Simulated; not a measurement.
## Run report: La2S, geometry relaxation (part 1 of 2)

La2S (R-3m, 3 atoms in the cell), computed with DFT, PBEsol, plane waves, PAW, no spin polarisation.

The structure was built on a prototype by a generator; it need not be a known phase. Figures and captions count atoms from 1; the log counts them from 0 in places.

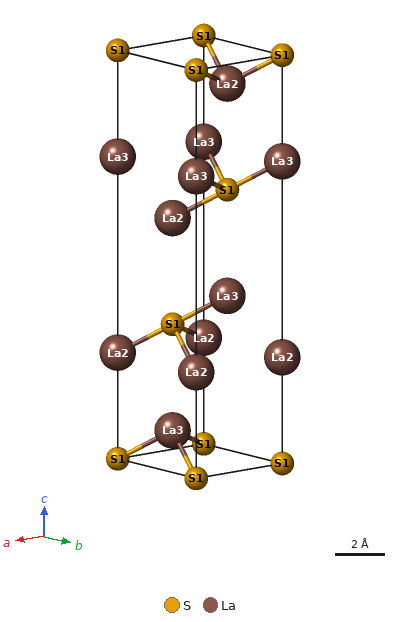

Fig. 1: The starting structure (ball-and-stick view of the cell 3 times as large as that of the calculation, set on its symmetry axes, seen at an oblique angle; atoms are numbered from 1 in the order of the input). An atom can appear more than once, as a periodic image. Near neighbours in the periodic cell (some may lie outside the picture): S has 6 La at 2.65 Å; La has 3 S at 2.65 Å.

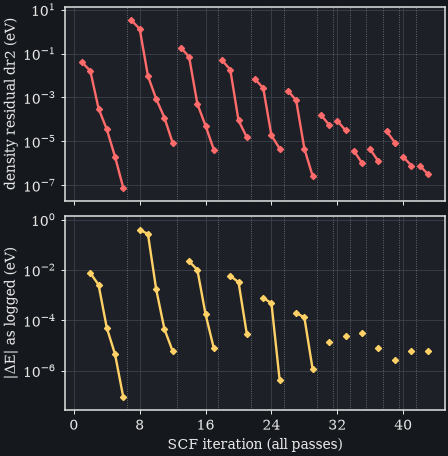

Fig. 2: Convergence of the self-consistent field: density residual dr2 and size of the energy change against the SCF iteration. The dotted lines part the SCF passes of the relaxation: geometry steps, rejected trials and re-solves on a re-selected basis. The 13 passes take 2 to 6 iterations each, 43 in all.

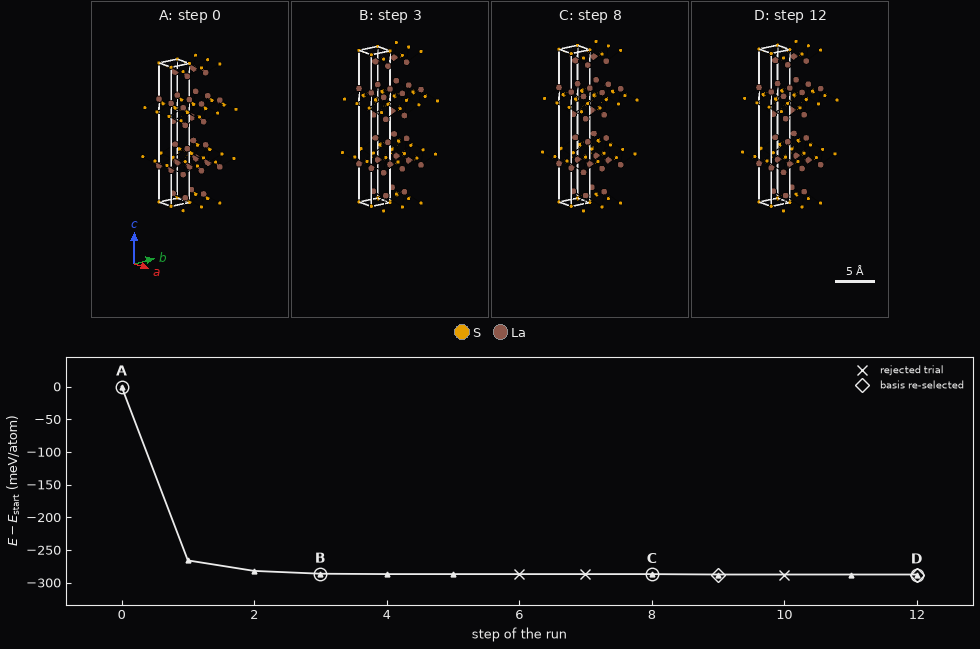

Fig. 3: Frames of the relaxation (ball-and-stick view of the cell 3 times as large as that of the calculation, set on its symmetry axes, repeated 2 × 2 × 1, with bonded neighbours outside it, seen slightly off an axis) above the curves, on which the letters mark them (the first geometry is step 0 here and step 1 in the log).

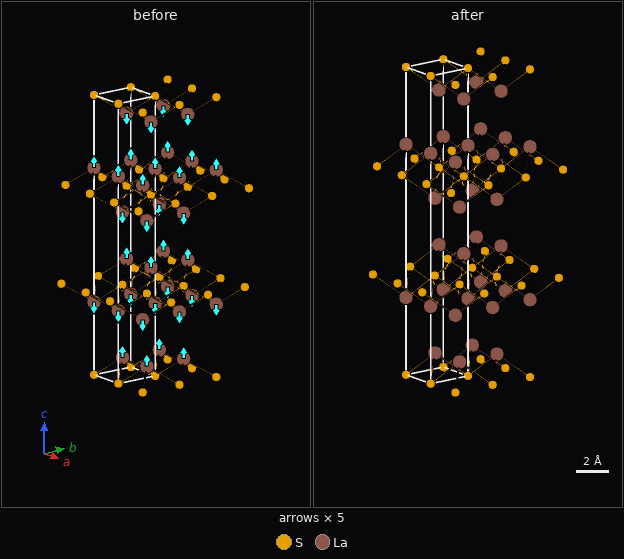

Fig. 4: Before (left) and after (right) the relaxation, at one scale (ball-and-stick view of the cell 3 times as large as that of the calculation, set on its symmetry axes, repeated 2 × 2 × 1, with bonded neighbours outside it, seen slightly off an axis). The teal arrows give the displacements (without the part carried along by the change of the cell), magnified 5 times. Over 10 geometry steps the energy falls by 288 meV per atom. Largest force component: 2.7 eV/Å at the start, 0.00093 eV/Å at the end. The pressure goes from 14.88 to 0.00 GPa. The line search rejected the trial steps at points 6, 7, 10 (counted from 0) and went back. 1 further SCF at an unchanged geometry re-selected the plane-wave basis for the new cell. The largest moves relative to the cell, 0.17 Å, are those of La2 and La3. S stays in place. The drawn cell changes as follows: a = b 3.960 → 4.015 Å (+1.4 %), c 18.218 → 20.034 Å (+10.0 %); the volume changes by +13.0 %. Among the contacts that change: S1–La2 2.648 → 2.840 Å. Among the angles that change: La2–S1–La3 83.2° → 90.0°, La2–S1–La2 96.8° → 90.0°, S1–La3–S1 96.8° → 90.0°. The space group stays R-3m (No. 166). The energy change given includes the shifts at the re-selections in mid-walk, which come without any move. A last SCF at the same geometry on a re-selected plane-wave basis shifts the energy by next to nothing (0.0 meV per atom). (Atoms are counted from 1 in the order of the input.)

The input that produced these results follows, with the program's output.

Input
```yaml
crystal:
  lattice:
    - [1.9802001394, -1.1432690835, 6.0726137607]
    - [0.0, 2.286538167, 6.0726137607]
    - [-1.9802001394, -1.1432690835, 6.0726137607]
  atoms:
    - { symbol: S, position: [0.0, 0.0, 0.0] }
    - { symbol: La, position: [0.26, 0.26, 0.26] }
    - { symbol: La, position: [0.74, 0.74, 0.74] }
kpoints:
  mp_grid: { grid: [11, 11, 11] }
scf:
  occupations: { method: fermi_dirac, width: 0.05 }
  convergence: { dr2_threshold: 0.0001 }
hamiltonian:
  xc: pbesol
  pseudopotentials: { kind: paw }
output:
  forces: true
  stress: true
  write_density: true
  write_potential: true
  elf: true
  volumetric_format: npy
relax:
  f_tol: 0.005
  max_steps: 50
  cell: {}
```

Run as:
```bash
dft run input.yaml --threads 1 --pin off --max-ram 3072MiB --backend cpu --events-out ev --progress --plain --runs-dir out
```

The program's output
```
Warning: scf.convergence.dr2_threshold = 1e-4 eV is looser than this run's default, which is 1e-7 eV or tighter. The error in the forces grows as the threshold's square root, so leave the key out unless less accurate forces are enough
Warning: relax.cell: scf.convergence.dr2_threshold = 1e-4 eV is looser than the 3e-10 eV advised for a relaxation that steers and ends on the stress (1e-10 eV for each atom of the cell: 3). What an SCF threshold leaves in a stress goes as its square root, and in the free energy as the threshold itself, and one threshold admits the most on a small cell: of the crystals measured, under no hybrid functional and no lock of the moments, on runs that ended without the residual-converged pass, on stresses that held no estimate of that error, the worst erred by over 100 MPa in a component at 1e-7 eV an atom and by under 5 at 1e-10. Set scf.convergence.dr2_threshold to 3e-10 eV or tighter. The threshold is an SCF's pass mark: one that does not reach it within its budget of iterations ends unconverged, or closes short of it on a stop that the run arms, and scf.convergence.dr2_threshold's page says what that costs each kind of run
The last accepted step is kept in [file] (removed where the run ends without a failure and the disk answers)
basis.fft_grid_basis auto: the FFT boxes are laid along the combinations [[1, -1, 0], [0, 1, 0], [0, -1, 1]] of the cell's own vectors, 3.960, 6.489 and 3.960 Å long. The dense box has 27×45×27 points. Along the cell's own vectors, as sized, it would have 45×45×45, 2.78 times as many. Of the 12 symmetry operations that the crystal satisfies within crystal.symmetry.tolerance (time reversal apart; of a slab, those that keep its plane) the dense box along the cell's own vectors carries 12, and the one as laid loses 8 of those. basis.fft_grid_basis: typed keeps the cell's own vectors: state it where this run's energies or levels are differenced outside the engine with another run's, or held beside a run that keeps those vectors. Those combinations have planes normal to reciprocal vector 3, as the cell's own vectors have. Each planar average written beside output.write_density, output.write_potential has a row for each plane of the box: 27. The volumetric files lie along those combinations, not along the cell's own vectors: a cube or XSF file states them, and fields.json those of NumPy files.
Engine: dft, x86_64-unknown-linux-gnu
Pseudopotentials: kind: paw
Pseudopotential: S, paw, valence charge 6, recommended cutoff 420 eV (normal), S.paw
Pseudopotential: La, paw, valence charge 11, recommended cutoff 420 eV (normal), La.paw
Functional definition: PBEsol
  exchange = pbesol_x
  correlation = pbesol_c
Crystal: 3 atoms, lattice volume = 82.487 Å³
Basis set: ecut = 420 eV, 1647 PW (Γ), FFT grids on a1−a2, a2, −a2+a3, exchange–correlation on 54×90×54 points (8 copies of the dense FFT grid, shifted against one another)
Bands: 18, of which v1, the nominal top of the filled ones, is band 14 counted from 1 (13 counted from 0)
Symmetry: 12 space group operations
Space group: R-3m (ITA 166), of the structure as read, at distance tolerance 4.4e-5 Å
k-points: 146 of 1331
Non-local potential: S, projectors of the file, l = 0: 2, l = 1: 2, l = 2: 2
Non-local potential: La, projectors of the file, l = 0: 3, l = 1: 2, l = 2: 2, l = 3: 3
PAW form: soft (Blöchl's): semilocal exchange-correlation on the pseudo side does not see the compensation charge
PAW frozen core: S, regenerated for the run's functional, and the local potential with it (the file was generated under x = pbe(κ = 0.804, μ = 0.2195149727645171), c = pbe(β = 0.06672455060314922))
PAW frozen core: La, regenerated for the run's functional, and the local potential with it (the file was generated under x = pbe(κ = 0.804, μ = 0.2195149727645171), c = pbe(β = 0.06672455060314922))
PAW one-centre angular grid: S, 110 points (default); XC on 64 Gauss nodes
PAW one-centre angular grid: La, 590 points (default); XC on 64 Gauss nodes
Initial density: superposition of atomic densities (neutral atoms: chi_scale 0, normalization atom), corrected by the library's trained network
Initial wavefunctions: pseudopotential atomic-orbital guess
Functional: x = pbesol(κ = 0.804, μ = 0.12345679012345678), c = pbesol(β = 0.046)
SCF iter   1: F=—  HF=-13210.556769 eV  |F-HF|=—  |Δ(HF+E_count)|=         —  Δρ=4.83e-3  dr2=3.97e-2  ethr=1.77e-3  ⟨swp⟩=7.0  Hψ=15448  notcnv=0
preconditioner: auto → Kerker (q_TF=auto, 2.279 Å⁻¹)  [metal: Δε(μ)=0.001 eV  Ē_g=11.722 eV  σ=0.050 eV  W_gap=0.00  n_scr=16 (ndim 8)  ℏωp=20.0 eV  f_vac=0.000  D(μ)=4.14/eV (n_scr^D=28)]
SCF iter   2: F=—  HF=-13210.549251 eV  |F-HF|=—  |Δ(HF+E_count)|=   7.52e-3  Δρ=2.80e-3  dr2=1.61e-2  ethr=1.42e-4  ⟨swp⟩=2.1  Hψ=4483  notcnv=0
SCF iter   3: F=—  HF=-13210.546681 eV  |F-HF|=—  |Δ(HF+E_count)|=   2.57e-3  Δρ=4.80e-4  dr2=3.14e-4  ethr=5.74e-5  ⟨swp⟩=3.6  Hψ=5204  notcnv=0
iter 4 did not close the SCF: its close was put off for the readings that it lacked (scf_convergence_deferred on its scf_iter line)
SCF iter   4: F=-13210.546622 eV  HF=-13210.546631 eV  |F-HF|=9.07e-6  |Δ(HF+E_count)|=   5.00e-5  Δρ=1.65e-4  dr2=3.55e-5  ethr=1.12e-6  ⟨swp⟩=1.9  Hψ=3604  notcnv=0
iter 5 did not close the SCF: its close was put off for the readings that it lacked (scf_convergence_deferred on its scf_iter line)
SCF iter   5: F=-13210.546627 eV  HF=-13210.546627 eV  |F-HF|=3.37e-7  |Δ(HF+E_count)|=   4.50e-6  Δρ=4.09e-5  dr2=2.02e-6  ethr=1.27e-7  ⟨swp⟩=2.5  Hψ=4377  notcnv=0
SCF iter   6: F=-13210.546627 eV  HF=-13210.546627 eV  |F-HF|=2.50e-8  |Δ(HF+E_count)|=   8.90e-8  Δρ=6.89e-6  dr2=7.74e-8  ethr=7.21e-9  ⟨swp⟩=7.4  Hψ=20374  notcnv=0
SCF 1 converged in 6 iterations: F = -13210.546627 eV  dr2 = 7.74e-8
  greatest PAW one-centre occupation: 0.972 electrons in one spin orbital (limit 2), on the La atom at site 2 (counted from 0), in its partial waves of l = 0
relax step   1: F+E_penalty+E_count = -13210.54662678 eV  Δ(F+E_penalty+E_count) = +0.000e0 eV  max|allowed force component| = 2.721e0 eV/Å  Δτ_max = 0.0000 Å  P = +14.883 GPa  Ω = 82.487 Å³  (6 SCF iters, accepted)
Crystal: 3 atoms, lattice volume = 89.039 Å³
Basis set: ecut = 420 eV, 1701 PW (Γ), FFT grids on a1−a2, a2, −a2+a3, exchange–correlation on 54×90×54 points (8 copies of the dense FFT grid, shifted against one another)
Initial density: handed on by an earlier stage of this run
Initial wavefunctions: those handed on with the density
SCF iter   1: F=—  HF=-13212.008694 eV  |F-HF|=—  |Δ(HF+E_count)|=         —  Δρ=2.28e-2  dr2=3.20e0  ethr=3.10e-3  ⟨swp⟩=13.3  Hψ=22074  notcnv=0
preconditioner: auto → Kerker (q_TF=auto, 2.250 Å⁻¹)  [metal: Δε(μ)=0.011 eV  Ē_g=11.317 eV  σ=0.050 eV  W_gap=0.06  n_scr=22 (ndim 8)  ℏωp=19.3 eV  f_vac=0.000  D(μ)=2.16/eV (n_scr^D=16)]
SCF iter   2: F=—  HF=-13211.611729 eV  |F-HF|=—  |Δ(HF+E_count)|=   3.97e-1  Δρ=1.39e-2  dr2=1.31e0  ethr=3.10e-3  ⟨swp⟩=3.1  Hψ=5132  notcnv=0
SCF iter   3: F=—  HF=-13211.346209 eV  |F-HF|=—  |Δ(HF+E_count)|=   2.66e-1  Δρ=2.45e-3  dr2=9.47e-3  ethr=3.10e-3  ⟨swp⟩=5.0  Hψ=5282  notcnv=0  defer=3
SCF iter   4: F=—  HF=-13211.344514 eV  |F-HF|=—  |Δ(HF+E_count)|=   1.69e-3  Δρ=9.74e-4  dr2=8.58e-4  ethr=3.38e-5  ⟨swp⟩=4.2  Hψ=6777  notcnv=0  defer=1
SCF iter   5: F=—  HF=-13211.344470 eV  |F-HF|=—  |Δ(HF+E_count)|=   4.48e-5  Δρ=2.47e-4  dr2=1.21e-4  ethr=3.06e-6  ⟨swp⟩=2.3  Hψ=4411  notcnv=0
SCF iter   6: F=-13211.344460 eV  HF=-13211.344464 eV  |F-HF|=3.62e-6  |Δ(HF+E_count)|=   5.94e-6  Δρ=6.77e-5  dr2=8.58e-6  ethr=3.57e-7  ⟨swp⟩=9.6  Hψ=24471  notcnv=0
SCF 2 converged in 6 iterations: F = -13211.344460 eV  dr2 = 8.58e-6
  greatest PAW one-centre occupation: 0.973 electrons in one spin orbital (limit 2), on the La atom at site 2 (counted from 0), in its partial waves of l = 0
relax step   2: F+E_penalty+E_count = -13211.34446004 eV  Δ(F+E_penalty+E_count) = -7.978e-1 eV  max|allowed force component| = 1.563e-2 eV/Å  Δτ_max = 0.1950 Å  P = +1.804 GPa  Ω = 89.039 Å³  energy of the carried Pulay correction = -2.484e-4 eV  (6 SCF iters, accepted)
Crystal: 3 atoms, lattice volume = 94.614 Å³
Basis set: ecut = 420 eV, 1857 PW (Γ), FFT grids on a1−a2, a2, −a2+a3, exchange–correlation on 54×90×54 points (8 copies of the dense FFT grid, shifted against one another)
iter 1 solved again at ethr=6.48e-4 eV; its pass at ethr=3.10e-3 eV (dr2=1.81e-1 eV) is discarded
SCF iter   1: F=—  HF=-13211.424413 eV  |F-HF|=—  |Δ(HF+E_count)|=         —  Δρ=5.87e-3  dr2=1.83e-1  ethr=6.48e-4  ⟨swp⟩=1.1  Hψ=28611  notcnv=0
preconditioner: auto → Kerker (q_TF=auto, 2.227 Å⁻¹)  [metal: Δε(μ)=0.009 eV  Ē_g=11.627 eV  σ=0.050 eV  W_gap=0.05  n_scr=22 (ndim 8)  ℏωp=18.7 eV  f_vac=0.000  D(μ)=4.61/eV (n_scr^D=36)]
SCF iter   2: F=—  HF=-13211.402678 eV  |F-HF|=—  |Δ(HF+E_count)|=   2.17e-2  Δρ=3.38e-3  dr2=7.00e-2  ethr=6.48e-4  ⟨swp⟩=3.0  Hψ=3230  notcnv=0  defer=1
SCF iter   3: F=—  HF=-13211.392502 eV  |F-HF|=—  |Δ(HF+E_count)|=   1.02e-2  Δρ=6.59e-4  dr2=5.14e-4  ethr=2.50e-4  ⟨swp⟩=4.5  Hψ=4670  notcnv=0  defer=2
SCF iter   4: F=—  HF=-13211.392672 eV  |F-HF|=—  |Δ(HF+E_count)|=   1.71e-4  Δρ=1.47e-4  dr2=5.12e-5  ethr=1.84e-6  ⟨swp⟩=2.2  Hψ=5283  notcnv=0
SCF iter   5: F=-13211.392662 eV  HF=-13211.392665 eV  |F-HF|=2.81e-6  |Δ(HF+E_count)|=   7.75e-6  Δρ=4.42e-5  dr2=4.25e-6  ethr=1.83e-7  ⟨swp⟩=11.7  Hψ=27331  notcnv=0
SCF 3 converged in 5 iterations: F = -13211.392662 eV  dr2 = 4.25e-6
relax step   3: F+E_penalty+E_count = -13211.39266179 eV  Δ(F+E_penalty+E_count) = -4.820e-2 eV  max|allowed force component| = 9.839e-2 eV/Å  Δτ_max = 0.0613 Å  P = -0.408 GPa  Ω = 94.614 Å³  energy of the carried Pulay correction = -4.453e-4 eV  (5 SCF iters, accepted)
Crystal: 3 atoms, lattice volume = 93.662 Å³
Basis set: ecut = 420 eV, 1853 PW (Γ), FFT grids on a1−a2, a2, −a2+a3, exchange–correlation on 54×90×54 points (8 copies of the dense FFT grid, shifted against one another)
iter 1 solved again at ethr=1.76e-4 eV; its pass at ethr=3.10e-3 eV (dr2=4.94e-2 eV) is discarded
SCF iter   1: F=—  HF=-13211.414677 eV  |F-HF|=—  |Δ(HF+E_count)|=         —  Δρ=2.67e-3  dr2=4.93e-2  ethr=1.76e-4  ⟨swp⟩=1.3  Hψ=26978  notcnv=0
preconditioner: auto → Kerker (q_TF=auto, 2.231 Å⁻¹)  [metal: Δε(μ)=0.008 eV  Ē_g=11.527 eV  σ=0.050 eV  W_gap=0.04  n_scr=22 (ndim 8)  ℏωp=18.8 eV  f_vac=0.000  D(μ)=3.81/eV (n_scr^D=28)]
SCF iter   2: F=—  HF=-13211.408946 eV  |F-HF|=—  |Δ(HF+E_count)|=   5.73e-3  Δρ=1.58e-3  dr2=1.84e-2  ethr=1.76e-4  ⟨swp⟩=1.6  Hψ=2734  notcnv=0  defer=2
SCF iter   3: F=—  HF=-13211.405658 eV  |F-HF|=—  |Δ(HF+E_count)|=   3.29e-3  Δρ=2.78e-4  dr2=9.07e-5  ethr=6.59e-5  ⟨swp⟩=3.3  Hψ=4506  notcnv=0
SCF iter   4: F=-13211.405619 eV  HF=-13211.405628 eV  |F-HF|=8.93e-6  |Δ(HF+E_count)|=   2.95e-5  Δρ=9.24e-5  dr2=1.56e-5  ethr=3.24e-7  ⟨swp⟩=14.0  Hψ=33529  notcnv=0
SCF 4 converged in 4 iterations: F = -13211.405619 eV  dr2 = 1.56e-5
relax step   4: F+E_penalty+E_count = -13211.40561929 eV  Δ(F+E_penalty+E_count) = -1.296e-2 eV  max|allowed force component| = 1.483e-3 eV/Å  Δτ_max = 0.0210 Å  P = -0.278 GPa  Ω = 93.662 Å³  energy of the carried Pulay correction = -4.126e-4 eV  (4 SCF iters, accepted)
Crystal: 3 atoms, lattice volume = 93.077 Å³
Basis set: ecut = 420 eV, 1817 PW (Γ), FFT grids on a1−a2, a2, −a2+a3, exchange–correlation on 54×90×54 points (8 copies of the dense FFT grid, shifted against one another)
iter 1 solved again at ethr=2.46e-5 eV; its pass at ethr=3.10e-3 eV (dr2=6.89e-3 eV) is discarded
SCF iter   1: F=—  HF=-13211.408549 eV  |F-HF|=—  |Δ(HF+E_count)|=         —  Δρ=1.03e-3  dr2=6.81e-3  ethr=2.46e-5  ⟨swp⟩=1.6  Hψ=26241  notcnv=0
preconditioner: auto → Kerker (q_TF=auto, 2.233 Å⁻¹)  [metal: Δε(μ)=0.003 eV  Ē_g=11.537 eV  σ=0.050 eV  W_gap=0.02  n_scr=22 (ndim 8)  ℏωp=18.9 eV  f_vac=0.000  D(μ)=3.96/eV (n_scr^D=28)]
SCF iter   2: F=—  HF=-13211.407771 eV  |F-HF|=—  |Δ(HF+E_count)|=   7.78e-4  Δρ=6.32e-4  dr2=2.69e-3  ethr=2.43e-5  ⟨swp⟩=1.0  Hψ=2628  notcnv=0
SCF iter   3: F=—  HF=-13211.407296 eV  |F-HF|=—  |Δ(HF+E_count)|=   4.75e-4  Δρ=1.29e-4  dr2=1.87e-5  ethr=9.60e-6  ⟨swp⟩=2.8  Hψ=4197  notcnv=0
SCF iter   4: F=-13211.407292 eV  HF=-13211.407296 eV  |F-HF|=3.27e-6  |Δ(HF+E_count)|=   4.08e-7  Δρ=3.62e-5  dr2=4.69e-6  ethr=6.68e-8  ⟨swp⟩=11.4  Hψ=27284  notcnv=0
SCF 5 converged in 4 iterations: F = -13211.407292 eV  dr2 = 4.69e-6
relax step   5: F+E_penalty+E_count = -13211.40729231 eV  Δ(F+E_penalty+E_count) = -1.673e-3 eV  max|allowed force component| = 2.416e-2 eV/Å  Δτ_max = 0.0064 Å  P = -0.059 GPa  Ω = 93.077 Å³  energy of the carried Pulay correction = -3.923e-4 eV  (4 SCF iters, accepted)
Crystal: 3 atoms, lattice volume = 93.162 Å³
iter 1 solved again at ethr=7.22e-6 eV; its pass at ethr=3.10e-3 eV (dr2=2.02e-3 eV) is discarded
SCF iter   1: F=—  HF=-13211.407703 eV  |F-HF|=—  |Δ(HF+E_count)|=         —  Δρ=5.46e-4  dr2=2.04e-3  ethr=7.22e-6  ⟨swp⟩=1.6  Hψ=22557  notcnv=0
preconditioner: auto → Kerker (q_TF=auto, 2.233 Å⁻¹)  [metal: Δε(μ)=0.002 eV  Ē_g=11.548 eV  σ=0.050 eV  W_gap=0.01  n_scr=22 (ndim 8)  ℏωp=18.8 eV  f_vac=0.000  D(μ)=4.08/eV (n_scr^D=28)]
SCF iter   2: F=—  HF=-13211.407507 eV  |F-HF|=—  |Δ(HF+E_count)|=   1.96e-4  Δρ=3.14e-4  dr2=7.43e-4  ethr=7.22e-6  ⟨swp⟩=1.0  Hψ=2628  notcnv=0
SCF iter   3: F=—  HF=-13211.407378 eV  |F-HF|=—  |Δ(HF+E_count)|=   1.29e-4  Δρ=4.80e-5  dr2=4.64e-6  ethr=2.65e-6  ⟨swp⟩=2.1  Hψ=2997  notcnv=0
SCF iter   4: F=-13211.407377 eV  HF=-13211.407377 eV  |F-HF|=8.15e-8  |Δ(HF+E_count)|=   1.15e-6  Δρ=1.54e-5  dr2=2.71e-7  ethr=1.66e-8  ⟨swp⟩=11.1  Hψ=26199  notcnv=0
SCF 6 converged in 4 iterations: F = -13211.407377 eV  dr2 = 2.71e-7
  Residual-converged pass: ⟨swp⟩=1.1  Hψ=3225  notcnv=0  max |occ|·‖R‖ = 7.1e-9 eV (tolerance 1.0e-8 eV)  dr2=2.71e-7  dr2_onsite=1.96e-8  max |Δocc| = 1.5e-10
relax step   6: F+E_penalty+E_count = -13211.40737711 eV  Δ(F+E_penalty+E_count) = -8.479e-5 eV  max|allowed force component| = 7.345e-3 eV/Å  Δτ_max = 0.0053 Å  P = -0.004 GPa  Ω = 93.162 Å³  energy of the carried Pulay correction = -3.952e-4 eV  (4 SCF iters, accepted)
```

The run behind this (3 atoms in its input) took 57 s of wall time on one thread of AMD EPYC 9R45 (Zen 5), with a peak memory of 0.58 GiB. The host was shared, and the program was a development build.
